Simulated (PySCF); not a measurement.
**Atomic calculation for Sn⁺**

Sn⁺, configuration 1s2 2s2 2p6 3s2 3p6 3d10 4s2 4p6 4d10 5s1 5p1 6s1, multiplicity 4. Computed at this level: unrestricted HF, aug-cc-pVTZ-DK3, spin-free X2C-1e, Gaussian nucleus (PySCF).

**Input file**
```python
from pyscf import gto, scf, dft, mp, cc
import basis_set_exchange as bse
mol = gto.M(atom="Sn 0 0 0", charge=1, spin=3, symmetry="D2h",
            basis=gto.basis.parse(bse.get_basis("aug-cc-pVTZ-DK3", elements=["Sn"], fmt="nwchem")),
            nucmod="G")
mf = scf.UHF(mol).sfx2c1e()
mf.irrep_nelec = {'Ag': (10, 8), 'B1g': (2, 2), 'B2g': (2, 2), 'B3g': (2, 2), 'B1u': (3, 3), 'B2u': (4, 3), 'B3u': (3, 3)}
mf.kernel()
```

The script is an equivalent of what the driver set up; the driver started from orbitals of its own, so the log can be shorter than this script's would be, and it computed the properties (radii, ⟨L²⟩, response) afterwards. It held the occupations shell by shell, which the script's counts by irreducible representation don't always enforce.

Hardware: 1 CPU thread, shared host.

**The program's output (extracts)**
```
damping factor = 0
level_shift factor = 0
DIIS = <class 'pyscf.scf.diis.CDIIS'>
diis_start_cycle = 1
diis_space = 10
diis_damp = 0
SCF conv_tol = 1e-09
SCF conv_tol_grad = None
number electrons alpha = 26  beta = 23
cycle= 1 E= -6172.83190578404  delta_E= -0.00209  |g|= 0.0146  |ddm|= 0.0942
cycle= 2 E= -6172.83221829094  delta_E= -0.000313  |g|= 0.0061  |ddm|= 0.0434
cycle= 3 E= -6172.83236888051  delta_E= -0.000151  |g|= 0.00238  |ddm|= 0.0488
cycle= 4 E= -6172.8324633285  delta_E= -9.44e-05  |g|= 0.00155  |ddm|= 0.0501
cycle= 5 E= -6172.83253037771  delta_E= -6.7e-05  |g|= 0.000381  |ddm|= 0.0765
cycle= 6 E= -6172.83253278131  delta_E= -2.4e-06  |g|= 9.04e-05  |ddm|= 0.0159
cycle= 7 E= -6172.83253282358  delta_E= -4.23e-08  |g|= 1.73e-05  |ddm|= 0.00222
cycle= 8 E= -6172.83253282656  delta_E= -2.98e-09  |g|= 2.65e-06  |ddm|= 0.00066
cycle= 9 E= -6172.83253282658  delta_E= -2.27e-11  |g|= 3.47e-07  |ddm|= 7.32e-05
converged SCF energy = -6172.83253282658  <S^2> = 3.7518557  2S+1 = 4.0009277
```

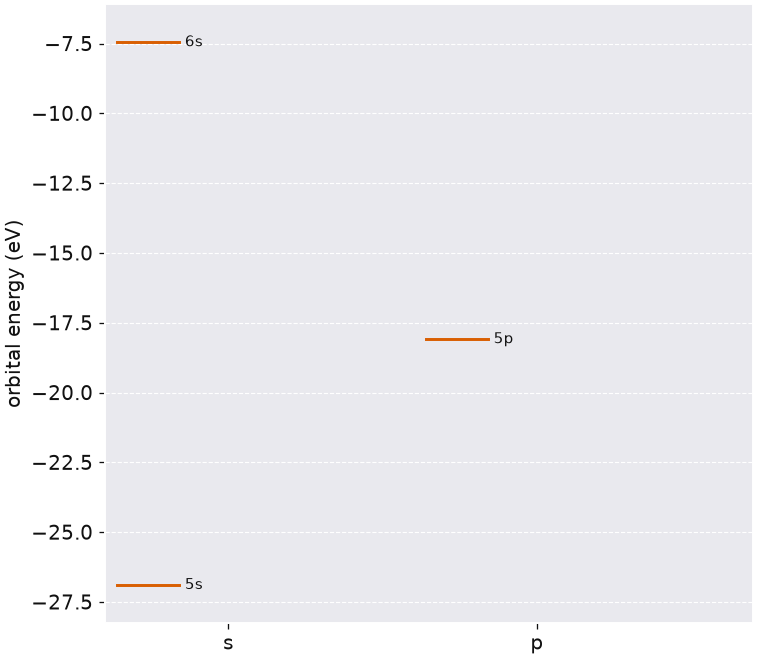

*Orbital energies of the mean field, from the top down to −26.9 eV, by angular momentum, α spin at the left of each column and β at the right; ×n counts the orbitals under one label. Empty levels that the record names by l alone aren't drawn.*

The highest filled orbital is 6s α at −7.45 eV, the lowest empty one s β at −13.7 eV.

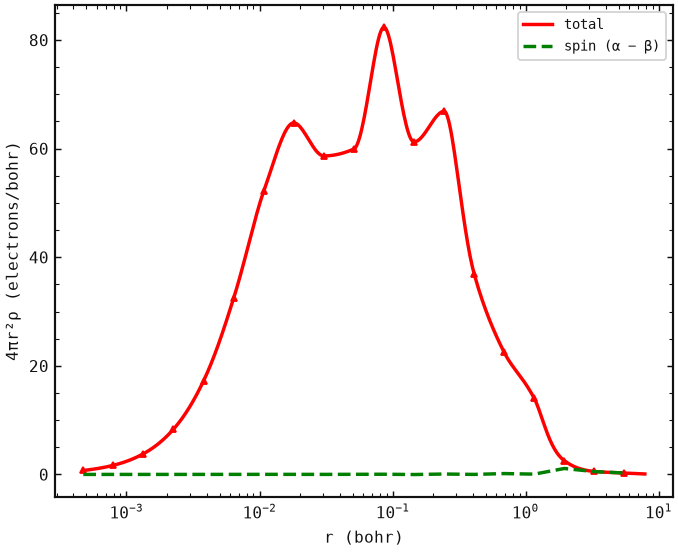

*Spherically averaged radial density 4πr²ρ of the mean field and its spin part; markers are the stored points, which are sparse, and the line is a monotone interpolation between them.*

The largest stored value is 82.3 electrons/bohr at r = 0.086 bohr. Root-mean-square radii of the shells: 4s 0.874, 4p 0.949, 4d 1.17, 5s 2.40, 5p 2.89, 6s 6.02 bohr.

**Summary**

- outcome: converged
- total energy: −6172.8325 hartree
- ⟨S²⟩: 3.752
- ⟨L²⟩: 2.12
- SCF iterations: 9
- CPU time: 6.3 s (integrals apart)

**Remarks**

The driver held the occupations shell by shell, and empty p levels lie below the filled 6s. Radii and densities are those of the two-component orbitals, without the picture-change correction, so the innermost s shells come out slightly too small (about 1 % for 1s near Z = 40, more for heavier atoms). This is not the ground configuration of the species. To bear in mind: unstable response matrix: no polarizability.
